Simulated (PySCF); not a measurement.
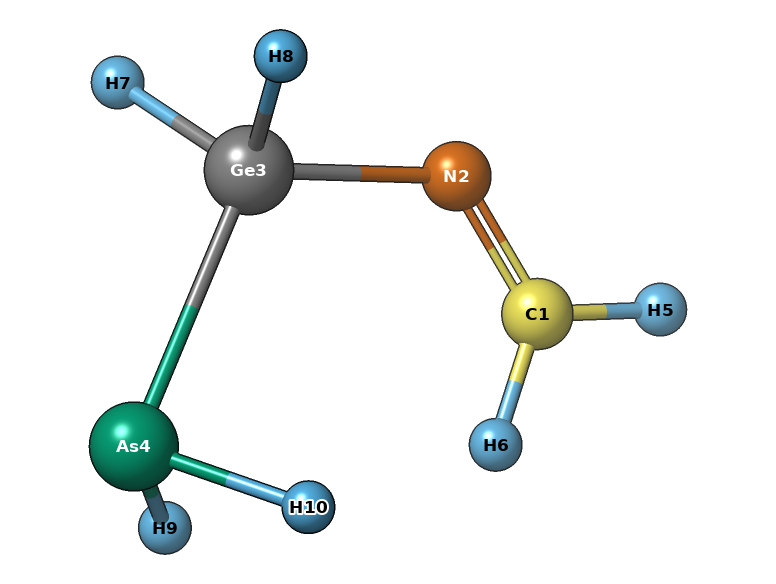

Computed geometry: PBE0-D3(BJ)/def2-SVP optimisation. No frequency run is at hand to confirm it as a minimum. Properties computed with delta-SCF UKS SCAN, pcX-2 on the ionised atom, pcseg-1 elsewhere, spin-free X2C (PySCF 2.14.0).

Give the core-electron binding energies (to vacuum) of C1 1s, N2 1s.

```tsv
atom	level	binding energy (eV)
C1	1s	291.9
N2	1s	404.3
```

Time and hardware: the PySCF run behind this (10 atoms in its input) took 14 s of wall time on one thread (processor not recorded).
